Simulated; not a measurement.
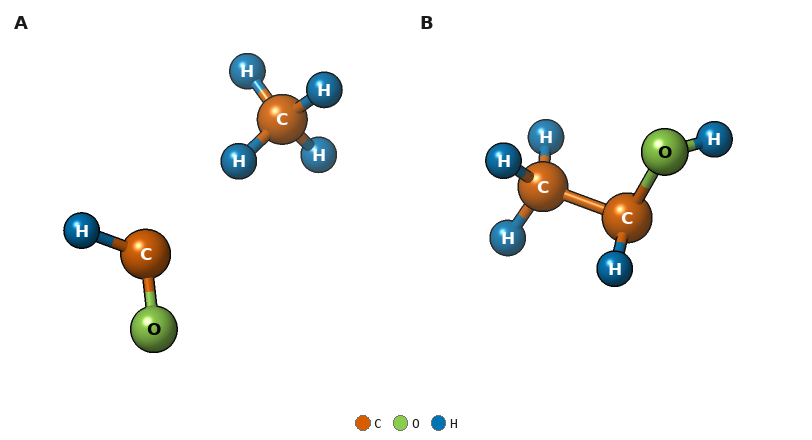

2 stationary structures of one formula. The species has charge −1 and is a spin singlet. Geometries: PBE-D4/def2-SVPD. Electronic energies: PBE-D4/def2-SVPD, without zero-point energy. No frequency run is at hand to confirm each as a minimum. Each is one conformer, not always the lowest.

Rank them by energy, lowest first.

Answer. A is lowest; B lies 5.0 kcal/mol above it (C1).

Of two timed runs behind this (inputs of 8 atoms), the shorter took 15 s of wall time and the longer 26 s, on 2 threads of Arm Neoverse V2. The hosts were shared with other jobs. The program was a development build.
